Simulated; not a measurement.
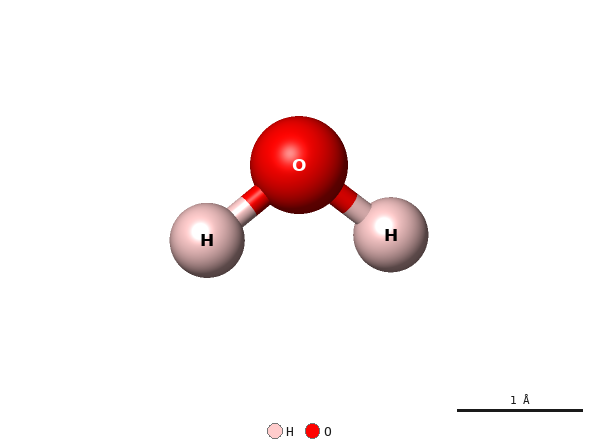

Rendered structure (ball-and-stick style). Every bond is drawn as one stick, whatever its order.

What does the picture show?

The molecule is H₂O. The point group is C2v. Coordination: 1 O bent.

More results for the same structure follow; atom numbers are the same in all pictures, views and colours differ. The computed structure is the end point of a PBE0-D4/def2-TZVP optimisation.

### Vibrations

Harmonic vibrations computed with RKS PBE0-D4/def2-TZVP at a stationary point of the same level.

**How many vibrational modes are there, and where do they lie?**

3 modes: 1623, 3852, 3959 cm⁻¹.

### Dipole moment

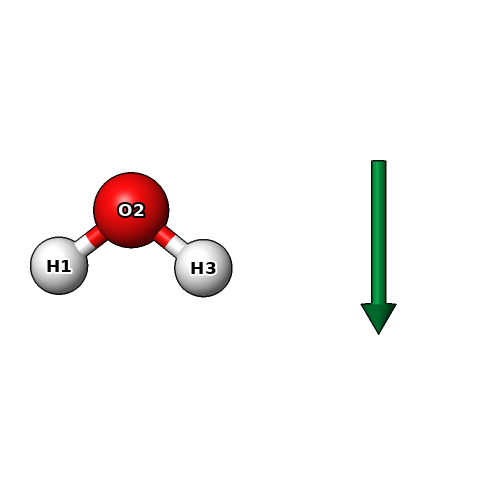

The arrow beside the molecule shows the direction of the dipole moment, from the negative to the positive end (its length means nothing). Level of theory: RKS PBE0-D4/def2-TZVP.

**How large is the dipole moment?**

2.07 D; it points from the side of O2 to the side of H1, H3 (the outermost atoms at the two ends).

### Charges

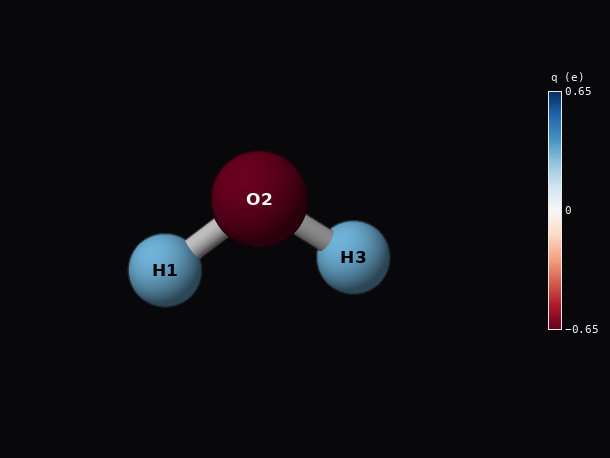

Atoms are coloured by their Mulliken charges. Method: RKS PBE0-D4/def2-TZVP.

List the Mulliken charges.

```
atom  value (e)
  H1       0.32
  O2      −0.65
  H3       0.32
```

Mulliken values depend strongly on the basis set and can even reverse the polarity of a bond.

Wall-clock times with 3 atoms in the input: PBE0-D4/def2-TZVP relaxation, 1.5 s; PBE0-D4/def2-TZVP vibrational analysis, 1.5 s. They ran on 8 threads of Intel Xeon at 2.5 GHz. Launch command: `dft run in.yaml --threads 8 --pin off --events-out ev --progress --plain --max-ram 19148MiB`. This isn't a like-for-like benchmark. The hosts were shared, so the times are rough. The program was a development build.
